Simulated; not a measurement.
# Run report: C$_{2}$H$_{6}$AlFO$_{2}$, nudged elastic band

- system: C$_{2}$H$_{6}$AlFO$_{2}$
- method: RKS CAM-B3LYP-D4/def2-SVP

It belongs to a series of runs on one base structure; here: band between the two ends. Figures and captions count atoms from 1; the log counts them from 0 in places.

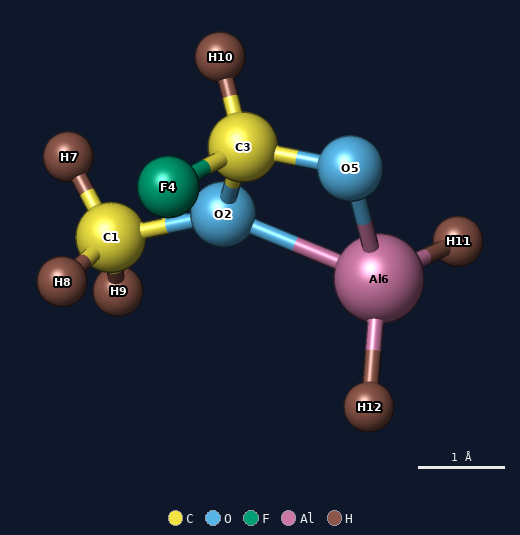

**Figure 1.** The starting structure (ball-and-stick view, seen at a tilt; atoms are numbered from 1 in the order of the input). Sticks mark near contacts. Bond lengths as drawn: Al–H 1.58 Å, Al–O 1.82 to 1.99 Å, C–F 1.36 Å, C–H 1.10 to 1.11 Å and C–O 1.31 to 1.46 Å.

### The input
```yaml
crystal:
  periodic: [false, false, false]
  atoms:
    - { symbol: C, position_ang: [0.967989, -0.018915, 1.290457] }
    - { symbol: O, position_ang: [0.297538, -0.155565, 0.045965] }
    - { symbol: C, position_ang: [-1.060919, -0.694457, -0.015694] }
    - { symbol: F, position_ang: [-1.756307, -0.085905, 0.985606] }
    - { symbol: O, position_ang: [-1.450059, -0.35761, -1.221496] }
    - { symbol: Al, position_ang: [-0.047483, 0.685391, -1.722389] }
    - { symbol: H, position_ang: [1.114304, -1.011299, 1.742707] }
    - { symbol: H, position_ang: [0.387386, 0.621233, 1.968089] }
    - { symbol: H, position_ang: [1.945073, 0.434317, 1.084988] }
    - { symbol: H, position_ang: [-1.033208, -1.775545, 0.218441] }
    - { symbol: H, position_ang: [0.908445, 0.056791, -2.809089] }
    - { symbol: H, position_ang: [-0.195657, 2.246166, -1.533687] }
basis:
  gaussian: { orbitals: def2-SVP }
hamiltonian:
  xc: cam_b3lyp
  dispersion: d4
neb:
  order_check: false
  images: 5
  f_tol: 0.03
  max_iterations: 60
  final_atoms:
    - { symbol: C, position_ang: [0.96715613, -0.06345657, 1.28893093] }
    - { symbol: O, position_ang: [0.27714383, -0.19425524, 0.05456665] }
    - { symbol: C, position_ang: [-1.13999736, -0.55377463, 0.02509665] }
    - { symbol: F, position_ang: [-1.74248483, 0.1995901, 0.98745646] }
    - { symbol: O, position_ang: [-1.49174196, -0.24209813, -1.19896409] }
    - { symbol: Al, position_ang: [0.02876164, 0.58173036, -1.7604578] }
    - { symbol: H, position_ang: [1.99582552, 0.23515943, 1.05518003] }
    - { symbol: H, position_ang: [0.97857953, -1.03229428, 1.81032014] }
    - { symbol: H, position_ang: [0.48439085, 0.69616953, 1.91817184] }
    - { symbol: H, position_ang: [-1.25184912, -1.61328358, 0.3237691] }
    - { symbol: H, position_ang: [0.88613582, -0.2255307, -2.81053538] }
    - { symbol: H, position_ang: [0.08518194, 2.15664572, -1.65963652] }
  initial_path:
    images:
      - { positions_ang: [[0.967989, -0.018915, 1.290457], [0.297538, -0.155565, 0.045965], [-1.060919, -0.694457, -0.015694], [-1.756307, -0.085905, 0.985606], [-1.450059, -0.35761, -1.221496], [-0.047483, 0.685391, -1.722389], [1.114304, -1.011299, 1.742707], [0.387386, 0.621233, 1.968089], [1.945073, 0.434317, 1.084988], [-1.033208, -1.775545, 0.218441], [0.908445, 0.056791, -2.809089], [-0.195657, 2.246166, -1.533687]] }
      - { positions_ang: [[0.95481347, -0.05111407, 1.42101682], [0.2043537, 0.10230235, 0.29409793], [-0.99421902, -0.56139079, 0.02776198], [-1.74903175, -0.29518135, 0.99185142], [-1.45493442, -0.12502252, -1.13596861], [-0.12740628, 0.67220663, -1.93442183], [1.39320124, -0.62549318, 1.6548308], [0.4936114, 0.02586457, 1.85125358], [1.50669686, 0.35364081, 1.6374906], [-0.78214376, -1.58501887, 0.07671728], [0.56473817, -0.12391243, -3.02799659], [0.06742239, 2.15772084, -1.82273537]] }
      - { positions_ang: [[0.94163794, -0.08331313, 1.55157663], [0.1111694, 0.3601697, 0.54223086], [-0.92751904, -0.42832459, 0.07121795], [-1.7417565, -0.5044577, 0.99809684], [-1.45980983, 0.10756497, -1.05044122], [-0.20732956, 0.65902226, -2.14645465], [1.67209847, -0.23968736, 1.5669546], [0.5998368, -0.56950386, 1.73441815], [1.06832073, 0.27296462, 2.1899932], [-0.53107952, -1.39449274, -0.06500645], [0.22103133, -0.30461586, -3.24690419], [0.33050178, 2.06927568, -2.11178374]] }
      - { positions_ang: [[0.9284624, -0.1155122, 1.68213645], [0.0179851, 0.61803705, 0.79036379], [-0.86081906, -0.29525838, 0.11467393], [-1.73448124, -0.71373404, 1.00434226], [-1.46468525, 0.34015245, -0.96491382], [-0.28725284, 0.64583789, -2.35848748], [1.95099571, 0.14611847, 1.47907841], [0.7060622, -1.16487229, 1.61758273], [0.62994459, 0.19228844, 2.74249579], [-0.28001528, -1.20396661, -0.20673017], [-0.1226755, -0.48531928, -3.46581178], [0.59358117, 1.98083051, -2.40083211]] }
      - { positions_ang: [[0.94136031, -0.09816032, 1.55106794], [0.10437134, 0.34727296, 0.54509808], [-0.95387849, -0.38143046, 0.08481484], [-1.73714911, -0.40929266, 0.99871366], [-1.47370415, 0.14606892, -1.04293058], [-0.18191468, 0.62446871, -2.15914425], [1.96593898, 0.17579879, 1.33777895], [0.79690131, -1.12067962, 1.68182853], [0.58142668, 0.3602488, 2.46772114], [-0.60395989, -1.3404056, -0.02989708], [0.21359494, -0.39872309, -3.24738631], [0.42411476, 2.03943558, -2.15376692]] }
      - { positions_ang: [[0.95425822, -0.08080844, 1.41999944], [0.19075758, 0.07650886, 0.29983236], [-1.04693792, -0.46760255, 0.05495574], [-1.73981697, -0.10485128, 0.99308506], [-1.48272306, -0.0480146, -1.12094733], [-0.07657652, 0.60309954, -1.95980103], [1.98088225, 0.20547911, 1.19647949], [0.88774042, -1.07648695, 1.74607433], [0.53290876, 0.52820916, 2.19294649], [-0.9279045, -1.47684459, 0.14693601], [0.54986538, -0.3121269, -3.02896085], [0.25464835, 2.09804065, -1.90670172]] }
      - { positions_ang: [[0.96715613, -0.06345657, 1.28893093], [0.27714383, -0.19425524, 0.05456665], [-1.13999736, -0.55377463, 0.02509665], [-1.74248483, 0.1995901, 0.98745646], [-1.49174196, -0.24209813, -1.19896409], [0.02876164, 0.58173036, -1.7604578], [1.99582552, 0.23515943, 1.05518003], [0.97857953, -1.03229428, 1.81032014], [0.48439085, 0.69616953, 1.91817184], [-1.25184912, -1.61328358, 0.3237691], [0.88613582, -0.2255307, -2.81053538], [0.08518194, 2.15664572, -1.65963652]] }
```

Launched with:
```bash
dft run input.yaml --threads 2 --pin off --max-ram 3072MiB --backend cpu --events-out ev --progress --plain --runs-dir out
```

### What the program printed
```
Engine: dft, aarch64-unknown-linux-gnu
Functional definition: CAM-B3LYP
  parameter alpha = 0.19
  parameter beta = 0.46
  parameter omega = 0.33/bohr
  parameter ac = 0.81
  exchange = (1 - alpha - beta)*b88_x + beta*b88_x_sr(omega) + alpha*exact_x + beta*exact_x_lr(omega)
  correlation = (1 - ac)*vwn5_c + ac*lyp_c
1253 factors; integrals over basis functions are off by at most 3.6e-4 eV
390 factors; integrals over basis functions are off by at most 8.8e-7 eV
mean field evaluation 1: about -15564.1677 eV, gradient 5.3e1 eV
mean field evaluation 2: about -15562.7303 eV, gradient 6.2e1 eV
mean field evaluation 4: about -15569.0398 eV, gradient 2.5e0 eV
mean field evaluation 8: about -15569.0851 eV, gradient 2.4e-2 eV
mean field -15569.08509356 eV, -572.1533240835 hartree, gradient 6.0e-5 eV, S^2 0.000000; 0 other end points of the search recorded, 0 dependent functions left out
the calculation of the forces begins
reference -15569.08522683 eV, -572.1533289809 hartree; 28, 28 occupied and 90, 90 virtual orbitals, 1253 factors
1253 factors; integrals over basis functions are off by at most 7.8e-4 eV
390 factors; integrals over basis functions are off by at most 8.5e-7 eV
mean field evaluation 16: about -15564.1673 eV, gradient 5.3e1 eV
mean field -15569.08507460 eV, -572.1533233867 hartree, gradient 5.8e-5 eV, S^2 0.000000; 0 other end points of the search recorded, 0 dependent functions left out
[... from here on the field's lines of each further geometry are left out, up to the last ...]
NEB iter   1: max|band force component| = 6.021e1 eV/Å  barrier→ = 22.8562 eV  barrier← = 22.8563 eV  Δτ_max = 0.2000 Å  (188 SCF iters)
NEB iter   2: max|band force component| = 1.780e1 eV/Å  barrier→ = 7.2273 eV  barrier← = 7.2273 eV  Δτ_max = 0.1987 Å  (165 SCF iters)
NEB iter   3: max|band force component| = 7.765e0 eV/Å  barrier→ = 2.8901 eV  barrier← = 2.8901 eV  Δτ_max = 0.2000 Å  (155 SCF iters)
NEB iter   4: max|band force component| = 2.999e0 eV/Å  barrier→ = 0.8632 eV  barrier← = 0.8633 eV  Δτ_max = 0.2000 Å  (153 SCF iters)
NEB iter   5: max|band force component| = 1.672e0 eV/Å  barrier→ = 0.7766 eV  barrier← = 0.7766 eV  Δτ_max = 0.2000 Å  (147 SCF iters)
NEB iter   6: max|band force component| = 1.438e0 eV/Å  barrier→ = 0.6305 eV  barrier← = 0.6306 eV  Δτ_max = 0.1996 Å  (152 SCF iters)
NEB iter   7: max|band force component| = 1.133e0 eV/Å  barrier→ = 0.4394 eV  barrier← = 0.4394 eV  Δτ_max = 0.2000 Å  (149 SCF iters)
NEB iter   8: max|band force component| = 9.814e-1 eV/Å  barrier→ = 0.2186 eV  barrier← = 0.2186 eV  Δτ_max = 0.2000 Å  (147 SCF iters)
NEB iter   9: max|band force component| = 6.221e-1 eV/Å  barrier→ = 0.0845 eV  barrier← = 0.0845 eV  Δτ_max = 0.1724 Å  (149 SCF iters)
NEB iter  10: max|band force component| = 2.389e-1 eV/Å  barrier→ = 0.0426 eV  barrier← = 0.0427 eV  CI = image 3  Δτ_max = 0.0790 Å  (150 SCF iters)
NEB iter  11: max|band force component| = 1.623e-1 eV/Å  barrier→ = 0.0414 eV  barrier← = 0.0414 eV  CI = image 3  Δτ_max = 0.0392 Å  (151 SCF iters)
NEB iter  12: max|band force component| = 1.091e-1 eV/Å  barrier→ = 0.0383 eV  barrier← = 0.0384 eV  CI = image 3  Δτ_max = 0.0768 Å  (152 SCF iters)
NEB iter  13: max|band force component| = 6.782e-2 eV/Å  barrier→ = 0.0371 eV  barrier← = 0.0371 eV  CI = image 3  Δτ_max = 0.0535 Å  (149 SCF iters)
NEB iter  14: max|band force component| = 3.241e-2 eV/Å  barrier→ = 0.0361 eV  barrier← = 0.0361 eV  CI = image 3  Δτ_max = 0.0607 Å  (150 SCF iters)
NEB iter  15: max|band force component| = 5.343e-2 eV/Å  barrier→ = 0.0351 eV  barrier← = 0.0351 eV  CI = image 3  Δτ_max = 0.0302 Å  (151 SCF iters)
NEB iter  16: max|band force component| = 5.910e-2 eV/Å  barrier→ = 0.0343 eV  barrier← = 0.0343 eV  CI = image 3  Δτ_max = 0.0302 Å  (140 SCF iters)
NEB iter  17: max|band force component| = 5.369e-2 eV/Å  barrier→ = 0.0336 eV  barrier← = 0.0336 eV  CI = image 3  Δτ_max = 0.0302 Å  (131 SCF iters)
the calculation of the forces begins
reference -15569.07842861 eV, -572.1530791510 hartree; 28, 28 occupied and 90, 90 virtual orbitals, 1253 factors
1253 factors; integrals over basis functions are off by at most 4.8e-4 eV
390 factors; integrals over basis functions are off by at most 8.6e-7 eV
mean field -15569.05179084 eV, -572.1521002311 hartree, gradient 6.6e-6 eV, S^2 0.000000; 1 other end points of the search recorded, 0 dependent functions left out
the calculation of the forces begins
reference -15569.05192213 eV, -572.1521050559 hartree; 28, 28 occupied and 90, 90 virtual orbitals, 1253 factors
NEB iter  18: max|band force component| = 2.678e-2 eV/Å  barrier→ = 0.0332 eV  barrier← = 0.0332 eV  CI = image 3  Δτ_max = 0.0000 Å  (268 SCF iters)
```

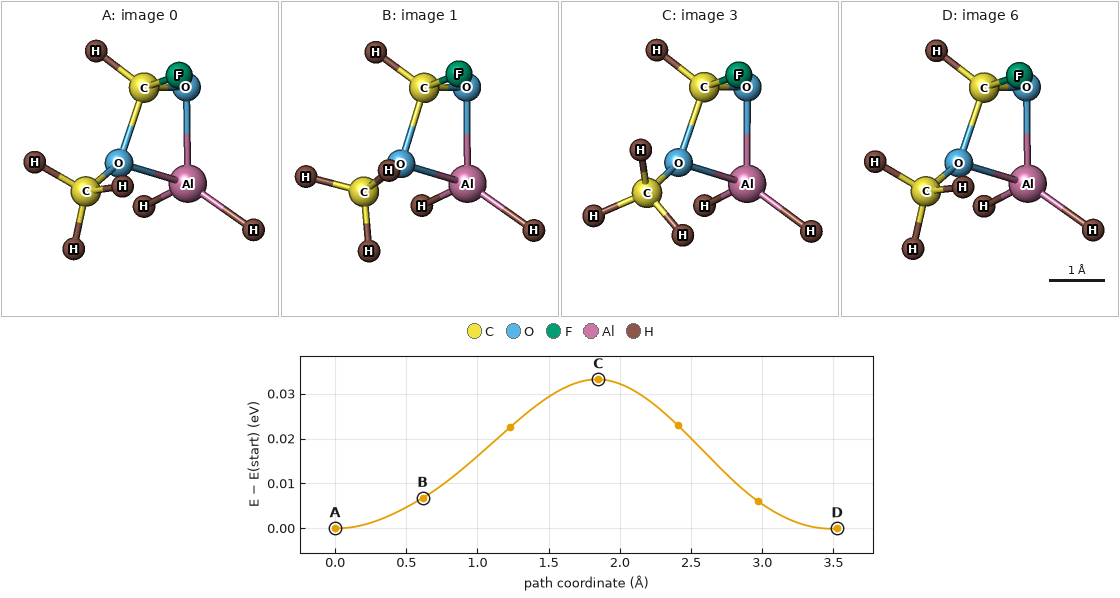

**Figure 2.** Images of the last band (counted from 0; ball-and-stick, seen at a tilt) above the energy along the path; the line is a cubic interpolation that uses the forces. The highest image is number 3, 0.033 eV above the start and 0.033 eV above the end (the climbing image); start and end have the same energy. The path is 3.53 Å long. The band converged in 18 iterations.

```
Total energy: -15569.25658113 eV, -572.1596261352 hartree
Atom 0 at     0.971359    -0.037929     1.284550 Å, force     0.004985     0.002153    -0.006266 eV/Å
Atom 1 at     0.299420    -0.179613     0.037851 Å, force     0.014706    -0.006003     0.002008 eV/Å
Atom 2 at    -1.062515    -0.717603    -0.050530 Å, force    -0.026834     0.009689     0.010941 eV/Å
Atom 3 at    -1.757090    -0.159548     0.980794 Å, force     0.002520    -0.009927    -0.007702 eV/Å
Atom 4 at    -1.450290    -0.322616    -1.237402 Å, force     0.003506    -0.000611    -0.005616 eV/Å
Atom 5 at    -0.039140     0.732941    -1.689526 Å, force     0.004749     0.004055     0.009454 eV/Å
Atom 6 at     1.942051    -0.548449     1.227751 Å, force     0.001115     0.001995     0.002103 eV/Å
Atom 7 at     0.357774    -0.480906     2.078443 Å, force    -0.002096     0.000353    -0.001072 eV/Å
Atom 8 at     1.117533     1.028714     1.503120 Å, force     0.000266     0.001235    -0.000223 eV/Å
Atom 9 at    -1.034757    -1.808274     0.130083 Å, force     0.002553     0.000628    -0.001729 eV/Å
Atom 10 at     0.900027     0.154829    -2.817769 Å, force    -0.003193    -0.004460    -0.001280 eV/Å
Atom 11 at    -0.167269     2.283058    -1.413467 Å, force    -0.002276     0.000893    -0.000618 eV/Å
Dipole moment:     0.481109    -0.263311     0.596383 e Å
this run last wrote the band of iteration 18 to [file]
```

### The last band as extended XYZ (Å, eV, eV/Å)
```
12
Properties=species:S:1:pos:R:3:forces:R:3 image=0 energy=-15569.28963
C     0.9680   -0.0189    1.2905    0.0043   0.0032   0.0022
O     0.2975   -0.1556    0.0460   -0.0048  -0.0044   0.0093
C    -1.0609   -0.6945   -0.0157    0.0060  -0.0005  -0.0064
F    -1.7563   -0.0859    0.9856   -0.0001   0.0020   0.0022
O    -1.4501   -0.3576   -1.2215    0.0021   0.0009  -0.0006
Al   -0.0475    0.6854   -1.7224   -0.0013   0.0005  -0.0001
H     1.1143   -1.0113    1.7427   -0.0021   0.0101  -0.0014
H     0.3874    0.6212    1.9681    0.0071  -0.0064  -0.0042
H     1.9451    0.4343    1.0850   -0.0091  -0.0050   0.0013
H    -1.0332   -1.7755    0.2184   -0.0004   0.0000  -0.0014
H     0.9084    0.0568   -2.8091   -0.0010   0.0002  -0.0005
H    -0.1957    2.2462   -1.5337   -0.0007  -0.0007  -0.0004
12
Properties=species:S:1:pos:R:3:forces:R:3 image=1 energy=-15569.28287
C     0.9704   -0.0545    1.2989   -0.0013   0.0003   0.0004
O     0.2698   -0.1101    0.0653    0.0026   0.0017  -0.0007
C    -1.0826   -0.6586   -0.0195   -0.0024  -0.0004  -0.0008
F    -1.7961   -0.0656    0.9777    0.0006  -0.0032  -0.0007
O    -1.4560   -0.3107   -1.2274   -0.0003  -0.0029   0.0011
Al   -0.0265    0.6959   -1.7249   -0.0006   0.0010   0.0011
H     1.4014   -1.0390    1.5346   -0.0082  -0.0044   0.0051
H     0.2859    0.2631    2.0962    0.0008   0.0104  -0.0010
H     1.7749    0.6821    1.1884    0.0079  -0.0060  -0.0038
H    -1.0535   -1.7420    0.2031    0.0032  -0.0018  -0.0006
H     0.9337    0.0207   -2.7800    0.0009   0.0041   0.0001
H    -0.1443    2.2635   -1.5785   -0.0030   0.0011  -0.0001
12
Properties=species:S:1:pos:R:3:forces:R:3 image=2 energy=-15569.26704
C     0.9825   -0.0612    1.2883   -0.0004  -0.0005   0.0015
O     0.2729   -0.1209    0.0582    0.0057   0.0064  -0.0008
C    -1.0737   -0.6895   -0.0369   -0.0071  -0.0041  -0.0010
F    -1.7879   -0.1449    0.9869   -0.0009  -0.0060  -0.0017
O    -1.4603   -0.3038   -1.2281    0.0005  -0.0007   0.0030
Al   -0.0451    0.7372   -1.6989    0.0000   0.0021  -0.0009
H     1.7278   -0.8682    1.3343   -0.0089  -0.0106   0.0050
H     0.2704   -0.1477    2.1185   -0.0041   0.0145   0.0008
H     1.4835    0.9133    1.3486    0.0138  -0.0034  -0.0071
H    -1.0263   -1.7794    0.1457    0.0060  -0.0014  -0.0016
H     0.9063    0.1125   -2.7926    0.0014   0.0024   0.0016
H    -0.1731    2.2972   -1.4901   -0.0058   0.0015   0.0012
12
Properties=species:S:1:pos:R:3:forces:R:3 image=3 energy=-15569.25645
C     0.9714   -0.0379    1.2846    0.0050   0.0022  -0.0063
O     0.2994   -0.1796    0.0379    0.0147  -0.0060   0.0020
C    -1.0625   -0.7176   -0.0505   -0.0268   0.0097   0.0109
F    -1.7571   -0.1595    0.9808    0.0025  -0.0099  -0.0077
O    -1.4503   -0.3226   -1.2374    0.0035  -0.0006  -0.0056
Al   -0.0391    0.7329   -1.6895    0.0047   0.0041   0.0095
H     1.9421   -0.5484    1.2278    0.0011   0.0020   0.0021
H     0.3578   -0.4809    2.0784   -0.0021   0.0004  -0.0011
H     1.1175    1.0287    1.5031    0.0003   0.0012  -0.0002
H    -1.0348   -1.8083    0.1301    0.0026   0.0006  -0.0017
H     0.9000    0.1548   -2.8178   -0.0032  -0.0045  -0.0013
H    -0.1673    2.2831   -1.4135   -0.0023   0.0009  -0.0006
12
Properties=species:S:1:pos:R:3:forces:R:3 image=4 energy=-15569.26669
C     0.9703   -0.0426    1.2737    0.0014  -0.0003  -0.0032
O     0.3083   -0.2354    0.0288    0.0046   0.0014  -0.0056
C    -1.0935   -0.6674   -0.0216   -0.0152   0.0089   0.0099
F    -1.7254   -0.0221    0.9993    0.0079   0.0017  -0.0079
O    -1.4723   -0.2868   -1.2162    0.0002  -0.0064   0.0049
Al   -0.0111    0.6790   -1.7067   -0.0074  -0.0019  -0.0031
H     2.0291   -0.2943    1.1342    0.0042   0.0150  -0.0041
H     0.5304   -0.7088    2.0268    0.0085  -0.0147  -0.0018
H     0.8676    0.9991    1.6078   -0.0155  -0.0012   0.0077
H    -1.1420   -1.7502    0.1984   -0.0040   0.0021  -0.0013
H     0.8705    0.0377   -2.8465    0.0039  -0.0032   0.0025
H    -0.0548    2.2363   -1.4442    0.0112  -0.0013   0.0022
12
Properties=species:S:1:pos:R:3:forces:R:3 image=5 energy=-15569.28354
C     0.9682   -0.0610    1.2752   -0.0005  -0.0004  -0.0006
O     0.2968   -0.2387    0.0350    0.0013  -0.0003   0.0000
C    -1.1217   -0.6046    0.0044   -0.0038   0.0019  -0.0008
F    -1.7179    0.1090    1.0010    0.0014   0.0039  -0.0011
O    -1.4875   -0.2511   -1.2032   -0.0001   0.0002   0.0023
Al    0.0120    0.6324   -1.7308   -0.0038  -0.0024  -0.0015
H     2.0439   -0.0421    1.0631    0.0011   0.0113  -0.0024
H     0.7437   -0.9092    1.9371    0.0091  -0.0089  -0.0040
H     0.6568    0.8758    1.7565   -0.0098  -0.0048   0.0076
H    -1.2221   -1.6750    0.2650   -0.0026   0.0025   0.0018
H     0.8663   -0.0894   -2.8430    0.0021  -0.0017   0.0009
H     0.0387    2.1985   -1.5264    0.0055  -0.0013  -0.0022
12
Properties=species:S:1:pos:R:3:forces:R:3 image=6 energy=-15569.28966
C     0.9672   -0.0635    1.2889    0.0017  -0.0028   0.0045
O     0.2771   -0.1943    0.0546   -0.0002   0.0044  -0.0039
C    -1.1400   -0.5538    0.0251   -0.0035  -0.0036  -0.0083
F    -1.7425    0.1996    0.9875   -0.0017   0.0008   0.0050
O    -1.4917   -0.2421   -1.1990    0.0070   0.0026   0.0009
Al    0.0288    0.5817   -1.7605   -0.0022  -0.0028   0.0062
H     1.9958    0.2352    1.0552   -0.0040  -0.0009   0.0025
H     0.9786   -1.0323    1.8103   -0.0002   0.0089  -0.0010
H     0.4844    0.6962    1.9182    0.0049  -0.0067  -0.0050
H    -1.2518   -1.6133    0.3238   -0.0010   0.0007   0.0015
H     0.8861   -0.2255   -2.8105    0.0002   0.0003  -0.0011
H     0.0852    2.1566   -1.6596   -0.0010  -0.0009  -0.0013
```

### Results in brief

```json
{"quantity": "outcome", "value": "converged"}
{"quantity": "highest image above the start", "value": "0.033 eV"}
{"quantity": "highest image above the end", "value": "0.033 eV"}
{"quantity": "hardware", "value": "2 threads of Arm Neoverse V1, 24 GiB of memory available, shared host"}
{"quantity": "wall time", "value": "6.4 min (CPU time 13 min)"}
{"quantity": "peak memory", "value": "0.35 GiB"}
```

### Remarks

Whether the highest image is a saddle point, and of what order, was not checked.
